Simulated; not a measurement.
# Layer-resolved density of states of P/Al(111)

The density of states of P/Al(111), projected onto the atoms of each layer (PBE, 6 × 6 k-points in the plane). Symbols along the top name the layers, the dashed line is the Fermi level. The brightest or darkest 1 % of values share one colour.

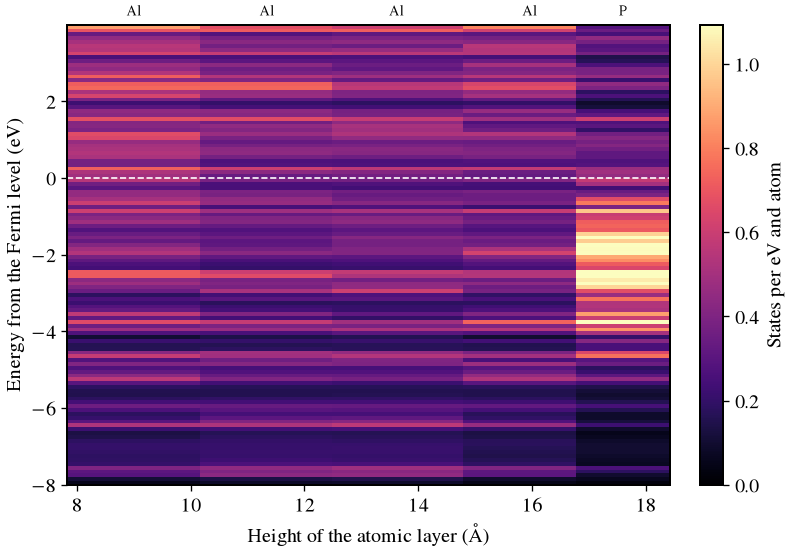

Within 1 eV of the Fermi level several layers, among them the Al one at 9.0 Å, have the most states, 0.48 per eV and atom, and the Al layers at 11.3, 13.6 and 16.0 Å the fewest, 0.36. There is one P atom to 28.4 Å² of surface. P sits on the upper face alone, in fcc hollows; whether it would rather sit elsewhere isn't told here. The lower face is bare.

Values given without a source come from calculations.

The run (relaxation of atoms and DOS, PBE, Al16P, 17 atoms, k-mesh 6×6×1, cutoff 420 eV) took 44 s on 2 threads of Arm Neoverse V1, shared host.
